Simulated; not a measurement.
**Ta(110) / 3.5 Å vacuum / W(110): current against voltage**

Aim: the current through Ta(110) / 3.5 Å vacuum / W(110) against voltage, with the density solved under bias.

Calculated with an electronic-structure code; plane-wave DFT, PBE, PAW files; density and current solved under bias between two reservoirs (Landauer), atoms on ideal sites.

**1. The structure**

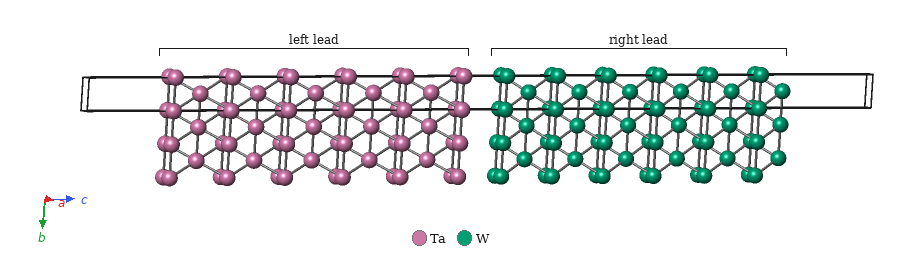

The cell as given, from the side, with the c axis across the page (tantalum pink, tungsten teal). 1×3×1 cells are drawn. Some periodic images of atoms are drawn too.

The cell holds 23 atoms: 11 Ta and 12 W. Cell: a = 2.860 Å, b = 2.860 Å, c = 63.458 Å, α = 90.0°, β = 90.0°, γ = 109.5°. It derives from Ta and W. Regions: left lead, 11 atoms (11 Ta); right lead, 12 atoms (12 W). Vacuum lies along c.

**2. Current against voltage**

The density is solved on a 7×7 mesh with one point along the slab's normal, since vacuum closes the cell; the transmission takes a finer 16×16 mesh, because tunnelling weighs small parts of the zone. The current is taken at 300 K, and the energy step of 0.036 eV resolves that Fermi function; the density is filled with the wider smearing of 0.1 eV, which the coarser mesh needs. The outer part of each lead acts as a reservoir. Both signs of the bias are run because the two electrodes differ.

The input, input.yaml:

```yaml
crystal:
  lattice:
    - [1.65128, -2.3352625713, 0.0]
    - [1.65128, 2.3352625713, 0.0]
    - [0.0, 0.0, 63.4581749871]
  atoms:
    - { symbol: Ta, position: [0.0, 0.0, 0.1103088767] }
    - { symbol: Ta, position: [0.5, 0.5, 0.147108904] }
    - { symbol: Ta, position: [0.0, 0.0, 0.1839089313] }
    - { symbol: Ta, position: [0.5, 0.5, 0.2207089586] }
    - { symbol: Ta, position: [0.0, 0.0, 0.2575089859] }
    - { symbol: Ta, position: [0.5, 0.5, 0.2943090131] }
    - { symbol: Ta, position: [0.0, 0.0, 0.3311090404] }
    - { symbol: Ta, position: [0.5, 0.5, 0.3679090677] }
    - { symbol: Ta, position: [0.0, 0.0, 0.404709095] }
    - { symbol: Ta, position: [0.5, 0.5, 0.4415091223] }
    - { symbol: Ta, position: [0.0, 0.0, 0.4783091496] }
    - { symbol: W, position: [0.0, 0.0, 0.5334635879] }
    - { symbol: W, position: [0.5, 0.5, 0.5658479093] }
    - { symbol: W, position: [0.0, 0.0, 0.5982322307] }
    - { symbol: W, position: [0.5, 0.5, 0.6306165521] }
    - { symbol: W, position: [0.0, 0.0, 0.6630008735] }
    - { symbol: W, position: [0.5, 0.5, 0.6953851949] }
    - { symbol: W, position: [0.0, 0.0, 0.7277695163] }
    - { symbol: W, position: [0.5, 0.5, 0.7601538377] }
    - { symbol: W, position: [0.0, 0.0, 0.7925381591] }
    - { symbol: W, position: [0.5, 0.5, 0.8249224805] }
    - { symbol: W, position: [0.0, 0.0, 0.8573068019] }
    - { symbol: W, position: [0.5, 0.5, 0.8896911233] }
kpoints:
  mp_grid: { grid: [7, 7, 1] }
hamiltonian:
  xc: pbe
scf:
  occupations: { method: fermi_dirac, width: 0.1 }
  max_iter: 80
output:
  current_voltage:
    leads: [[4, 6], [16, 18]]
    bias: [0.3, -0.3, 0.6, -0.6]
    kmesh: [16, 16]
    de: 0.036
    electrode_ends: [10, 11]
  write_potential: true
  write_density: true
  volumetric_format: npy
  elf: true
```

Command:

```bash
$ dft run input.yaml --threads 4 --pin off --max-ram 15360MiB --backend cpu --events-out ev --progress --plain --runs-dir out
```

Numbers of over 12 decimals in the logs are rounded to 6 here.

The log of the run:

```text
Engine: dft, aarch64-unknown-linux-gnu
Pseudopotentials: kind: paw
Pseudopotential: Ta, paw, valence charge 13, recommended cutoff 420 eV (normal), Ta.paw
Pseudopotential: W, paw, valence charge 14, recommended cutoff 420 eV (normal), W.paw
Functional definition: PBE
  parameter kappa = 0.804
  parameter beta = 0.066725
  exchange = pbe_x(kappa = kappa, mu = beta*pi^2/3)
  correlation = pbe_c(beta = beta)
Crystal: 23 atoms, lattice volume = 489.411 Å³
Basis set: ecut = 420 eV, 9595 PW (Γ)
Bands: 187, of which v1, the nominal top of the filled ones, is band 156 counted from 1 (155 counted from 0)
Symmetry: 4 space group operations
Space group: Cmm2 (ITA 35), of the structure as read, at distance tolerance 7.9e-5 Å
k-points: 16 of 49
Non-local potential: Ta, projectors of the file, l = 0: 3, l = 1: 2, l = 2: 2, l = 3: 1
Non-local potential: W, projectors of the file, l = 0: 3, l = 1: 2, l = 2: 2, l = 3: 1
PAW form: soft (Blöchl's): semilocal exchange-correlation on the pseudo side does not see the compensation charge
PAW one-centre angular grid: Ta, 590 points (default); XC on 64 Gauss nodes
PAW one-centre angular grid: W, 590 points (default); XC on 64 Gauss nodes
Initial density: superposition of atomic densities (neutral atoms: chi_scale 0, normalization atom), corrected by the library's trained network
Initial wavefunctions: pseudopotential atomic-orbital guess
Functional: x = pbe(κ = 0.804, μ = 0.219515), c = pbe(β = 0.066725)
SCF iter   1: F=—  HF=-233869.069674 eV  |F-HF|=—  |Δ(HF+E_count)|=         —  Δρ=2.36e-2  dr2=1.57e3  ethr=1.77e-3  ⟨swp⟩=7.4  Hψ=12972  notcnv=0  defer=8
preconditioner: auto → LDOS  [metal: Δε(μ)=0.014 eV  Ē_g=4.618 eV  σ=0.100 eV  W_gap=0.03  n_scr=126 (ndim 8)  ℏωp=18.9 eV  f_vac=0.165  D(μ)=16.84/eV (n_scr^D=126)  β→1.0]
SCF iter   2: F=—  HF=-233866.733152 eV  |F-HF|=—  |Δ(HF+E_count)|=    2.34e0  Δρ=7.99e-3  dr2=8.76e1  ethr=1.77e-3  ⟨swp⟩=3.2  Hψ=3921  notcnv=0  defer=39
SCF iter   3: F=—  HF=-233866.580388 eV  |F-HF|=—  |Δ(HF+E_count)|=   1.53e-1  Δρ=1.44e-3  dr2=2.21e0  ethr=1.77e-3  ⟨swp⟩=1.4  Hψ=3476  notcnv=0  defer=15
SCF iter   4: F=—  HF=-233866.575511 eV  |F-HF|=—  |Δ(HF+E_count)|=   4.88e-3  Δρ=2.43e-4  dr2=4.24e-3  ethr=7.12e-4  ⟨swp⟩=1.2  Hψ=2976  notcnv=0  defer=25
SCF iter   5: F=—  HF=-233866.572915 eV  |F-HF|=—  |Δ(HF+E_count)|=   2.60e-3  Δρ=8.38e-5  dr2=1.69e-3  ethr=1.36e-6  ⟨swp⟩=2.6  Hψ=4184  notcnv=0  defer=25
SCF iter   6: F=—  HF=-233866.572915 eV  |F-HF|=—  |Δ(HF+E_count)|=   4.86e-7  Δρ=2.94e-5  dr2=2.41e-4  ethr=5.42e-7  ⟨swp⟩=1.3  Hψ=2973  notcnv=0  defer=25
SCF iter   7: F=—  HF=-233866.572909 eV  |F-HF|=—  |Δ(HF+E_count)|=   6.33e-6  Δρ=8.82e-6  dr2=3.15e-6  ethr=7.75e-8  ⟨swp⟩=2.1  Hψ=3615  notcnv=0  defer=25
SCF iter   8: F=—  HF=-233866.572857 eV  |F-HF|=—  |Δ(HF+E_count)|=   5.21e-5  Δρ=3.19e-6  dr2=5.10e-7  ethr=1.01e-9  ⟨swp⟩=3.4  Hψ=4691  notcnv=0  defer=26
SCF iter   9: F=-233866.572857 eV  HF=-233866.572857 eV  |F-HF|=5.56e-9  |Δ(HF+E_count)|=   1.18e-8  Δρ=7.86e-7  dr2=9.34e-9  ethr=3.22e-11  ⟨swp⟩=13.7  Hψ=9584  notcnv=0
SCF 1 converged in 9 iterations: F = -233866.572857 eV  dr2 = 9.34e-9
  greatest PAW one-centre occupation: 1.000 electrons in one spin orbital (limit 2), on the W atom at site 22 (counted from 0), in its partial waves of l = 0
bias +0 V, iteration  1: dr2 2.69e-1 eV, mean Fermi level 15.4468 eV
bias +0 V, iteration  2: dr2 9.54e-4 eV, mean Fermi level 15.4474 eV
bias +0 V, iteration  3: dr2 1.86e-4 eV, mean Fermi level 15.4477 eV
bias +0 V, iteration  4: dr2 6.84e-6 eV, mean Fermi level 15.4479 eV
bias +0 V, iteration  5: dr2 1.60e-6 eV, mean Fermi level 15.4481 eV
bias +0 V, iteration  6: dr2 3.95e-7 eV, mean Fermi level 15.4481 eV
bias +0 V, iteration  7: dr2 4.25e-8 eV, mean Fermi level 15.4482 eV
bias +0.3 V, iteration  1: dr2 1.15e2 eV, mean Fermi level 15.4145 eV
bias +0.3 V, iteration  2: dr2 1.10e1 eV, mean Fermi level 15.4314 eV
bias +0.3 V, iteration  3: dr2 2.19e-2 eV, mean Fermi level 15.4386 eV
bias +0.3 V, iteration  4: dr2 1.67e-4 eV, mean Fermi level 15.4389 eV
bias +0.3 V, iteration  5: dr2 2.05e-5 eV, mean Fermi level 15.4390 eV
bias +0.3 V, iteration  6: dr2 3.41e-6 eV, mean Fermi level 15.4390 eV
bias +0.3 V, iteration  7: dr2 2.67e-7 eV, mean Fermi level 15.4390 eV
bias +0.3 V, iteration  8: dr2 2.43e-8 eV, mean Fermi level 15.4390 eV
bias -0.3 V, iteration  1: dr2 4.47e-2 eV, mean Fermi level 15.4593 eV
bias -0.3 V, iteration  2: dr2 6.07e-4 eV, mean Fermi level 15.4596 eV
bias -0.3 V, iteration  3: dr2 1.63e-5 eV, mean Fermi level 15.4596 eV
bias -0.3 V, iteration  4: dr2 9.45e-6 eV, mean Fermi level 15.4595 eV
bias -0.3 V, iteration  5: dr2 4.39e-7 eV, mean Fermi level 15.4595 eV
bias -0.3 V, iteration  6: dr2 3.19e-8 eV, mean Fermi level 15.4595 eV
bias +0.6 V, iteration  1: dr2 4.90e-1 eV, mean Fermi level 15.4343 eV
bias +0.6 V, iteration  2: dr2 4.12e-2 eV, mean Fermi level 15.4337 eV
bias +0.6 V, iteration  3: dr2 1.53e-3 eV, mean Fermi level 15.4338 eV
bias +0.6 V, iteration  4: dr2 8.70e-5 eV, mean Fermi level 15.4338 eV
bias +0.6 V, iteration  5: dr2 5.88e-5 eV, mean Fermi level 15.4332 eV
bias +0.6 V, iteration  6: dr2 1.48e-6 eV, mean Fermi level 15.4334 eV
bias +0.6 V, iteration  7: dr2 2.92e-7 eV, mean Fermi level 15.4335 eV
bias +0.6 V, iteration  8: dr2 2.92e-8 eV, mean Fermi level 15.4335 eV
bias -0.6 V, iteration  1: dr2 4.13e-1 eV, mean Fermi level 15.4684 eV
bias -0.6 V, iteration  2: dr2 1.08e-2 eV, mean Fermi level 15.4682 eV
bias -0.6 V, iteration  3: dr2 3.99e-4 eV, mean Fermi level 15.4685 eV
bias -0.6 V, iteration  4: dr2 9.55e-5 eV, mean Fermi level 15.4682 eV
bias -0.6 V, iteration  5: dr2 1.22e-6 eV, mean Fermi level 15.4682 eV
bias -0.6 V, iteration  6: dr2 2.03e-7 eV, mean Fermi level 15.4683 eV
bias -0.6 V, iteration  7: dr2 3.41e-8 eV, mean Fermi level 15.4683 eV
transmission: 280 of 2774 steps passed
transmission: 555 of 2774 steps passed
[...]
transmission: 2774 of 2774 steps passed
WARN: The output density's exchange-correlation potential varies sharply where the density is thin. Do not read a vacuum level from v_tot or v_xc, or from such a field of the output density. On a cell that repeats whose density bears no net charge and no dipole along the vacuum's axis use v_es (v_loc + v_h of the components); under efield.dipole_correction with no amplitude use v_es + v_field, which holds any externa [...]
SCF converged after 9 iterations
Free energy (F): -233866.572857 eV
Harris-Foulkes:  -233866.572857 eV  (|F-HF|=5.56e-9)
Internal energy: -233865.880289 eV  (E = F + TS)
E sigma→0 (E₀):  -233866.226573 eV
Entropy (-TS):   -0.692568 eV (-30.112 meV/atom)
Fermi energy:    15.441207 eV
--- Per-component energies (eV) ---
  E_band       = -3769.407324
  E_kinetic    = 9418.041463
  E_local      = -425796.029245  (includes V_loc(G=0)·N_el)
  E_nonlocal   = 173.361143
  E_hartree    = 210139.775484
  E_xc         = -5600.253544
  E_vxc        = -5101.993251  (∫ρ·V_xc dr)
  E_paw        = -195113.147978  (= ΣΔE_a)
  E_vpaw       = -2742.349479  (= ΣTr[D̂ρ^β])
  E_aug_tail   = 0.000945  (compensation charges beyond the density's cutoff)
  E_ewald      = 172912.371445
  E_smearing   = -0.692568  (= −TS)
  E_closure    = -0.000000  (closes the sum)
  Σ components = -233866.572857   (vs F -233866.572857, Δ=0.00e0)
--- Band table (eV; the first three rows and the last of 16) ---
  k-point 0: bands = [... 152 lower, 15.4682, 15.6131, 15.7422, 15.7434, 15.8374, 15.9713, 15.9922, 16.0081, ... 27 higher]
  k-point 1: bands = [... 152 lower, 15.3843, 15.3981, 15.4156, 15.4538, 15.4821, 15.6431, 15.6628, 15.6941, ... 27 higher]
  k-point 2: bands = [... 152 lower, 14.9907, 15.0386, 15.0758, 15.1070, 15.1716, 15.2032, 15.2770, 15.2847, ... 27 higher]
  k-point 15: bands = [... 152 lower, 16.3075, 16.3521, 16.6385, 16.6763, 16.8330, 16.9018, 17.2344, 17.3433, ... 27 higher]
--- Current–voltage curve ---
  leads      : [4, 6] from 7.00 to 30.35 and [16, 18] from 33.85 to 56.46 Å, reservoirs outside 21.86 and 42.07
  electrodes : end at 30.35 and 33.85 Å
  density    : 286 bands, filled at a thermal energy of 1.000e-1 eV; current at 300 K
  bias (V)   current (A)   every other point   every other energy   edges, levels   drop (V)   electrons moved   misfit (meV)   iterations
        +0      0.0000e0            0.0000e0             0.0000e0        0.0000e0     +0.000            0.00e0           49.8   7
      +0.3     5.7973e-6           6.1751e-6            5.8092e-6       3.9432e-8     +0.239          -9.98e-5           62.0   8
      -0.3    -5.2676e-6          -4.9936e-6           -5.2718e-6       1.2602e-8     -0.242          -4.46e-4           48.1   6
      +0.6     1.1930e-5           1.3341e-5            1.1939e-5       1.2239e-8     +0.473          -1.39e-4           99.0   8
      -0.6    -1.1884e-5          -1.1368e-5           -1.1901e-5       4.8088e-8     -0.487          -1.45e-3           62.5   7
  At 0 V the conductance is 1.8180e-5 S, 2.3573e14 S/m².
```

It took 21 min on 4 threads of Arm Neoverse V2, shared host; peak memory 4.5 GiB; 65 min of CPU time.

Numbers from this step:

```
free energy                               : -233866.5729 eV
energy at zero smearing                   : -233866.2266 eV
Fermi energy                              : 15.44 eV
conductance at 0 V                        : 2.36e14 S/m²
conductance at 0 V per cell               : 0.2346 G₀
current at 0.3 V                          : 5.80e-6 A
voltage drop at 0.3 V                     : 0.2390 V
current at -0.3 V                         : -5.27e-6 A
voltage drop at -0.3 V                    : -0.2419 V
current at 0.6 V                          : 1.19e-5 A
voltage drop at 0.6 V                     : 0.4727 V
current at -0.6 V                         : -1.19e-5 A
voltage drop at -0.6 V                    : -0.4873 V
cell area                                 : 7.712 Å²
I/V at the lowest positive bias, per cell : 0.2494 G₀
```

Cell area 7.712 Å². Current through one cell, I against bias:

```csv
bias (V),"current through one cell, I (μA)"
-0.600,-11.9
-0.300,-5.27
0.000,0
0.300,5.80
0.600,11.9
```

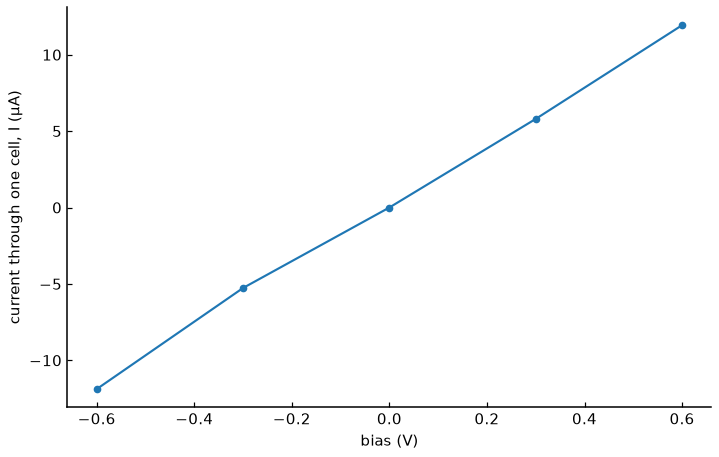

Current through one cell, I against bias.

Curves for up to five of the biases; the window between the two Fermi levels is ±V/2. The transmission per spin, zone mean by energy, zero at the mean Fermi level; read off at these points:

```
energy (eV)    0 V  0.3 V  -0.3 V  0.6 V  -0.6 V
      -0.50      -      -       -  0.110   0.335
      -0.40      -  0.175   0.293  0.106   0.302
      -0.36      -  0.168   0.303  0.130   0.306
      -0.30      -  0.160   0.289  0.148   0.325
      -0.20  0.222  0.177   0.263  0.190   0.307
      -0.10  0.231  0.221   0.227  0.224   0.260
       0.00  0.221  0.267   0.220  0.247   0.225
       0.07  0.264  0.244   0.211  0.305   0.228
       0.10  0.262  0.247   0.210  0.313   0.235
       0.20  0.248  0.303   0.271  0.332   0.218
       0.25  0.288  0.321   0.267  0.338   0.237
       0.30      -  0.341   0.255  0.333   0.252
       0.32      -  0.343   0.251  0.331   0.249
       0.40      -  0.329   0.277  0.323   0.197
       0.50      -      -       -  0.322   0.194
```

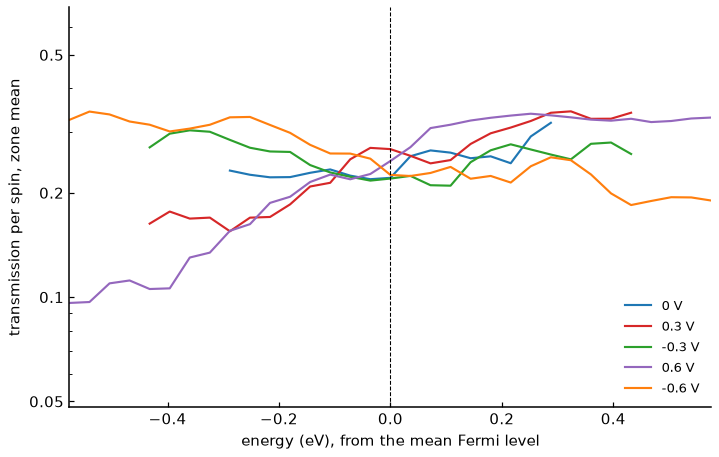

Transmission per spin, zone mean against energy.

Table of open channels of the leads at 0 V, zone mean by energy, zero at the Fermi level:

```csv
energy (eV),channels left,channels right
-0.288,2.08,0.945
-0.252,2.14,0.883
-0.216,2.05,0.852
-0.180,1.97,0.852
-0.144,2.00,0.828
-0.108,2.00,0.891
-0.072,1.95,0.906
-0.036,1.86,0.922
0.000,1.71,0.961
0.036,1.68,1.12
0.072,1.63,1.18
0.108,1.62,1.12
0.144,1.52,1.17
0.180,1.52,1.15
0.216,1.44,1.17
0.252,1.38,1.33
0.288,1.40,1.40
```

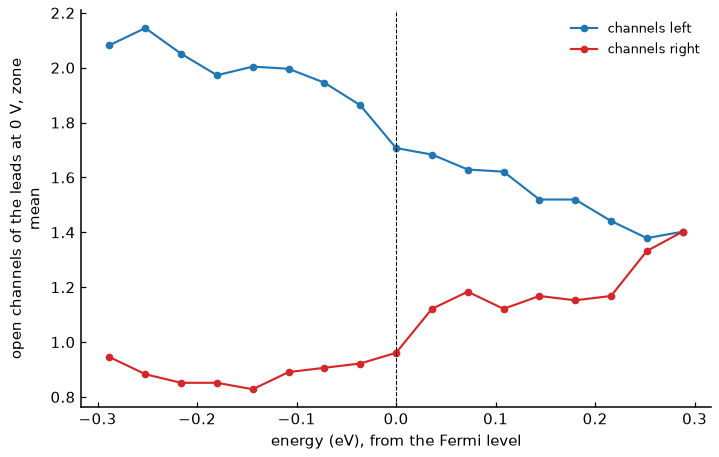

Open channels of the leads at 0 V, zone mean against energy.

[end of part 1 of 2]

[Logs are printed without paths, hosts, clocks, repeated set-up lines and the standing remarks that a program may print on its own settings, such as how far it seeks lower states.]

[Hosts, paths, dates, database ids (printed as entryN), source tags and the programs' standing remarks are cut or masked in the printed files.]
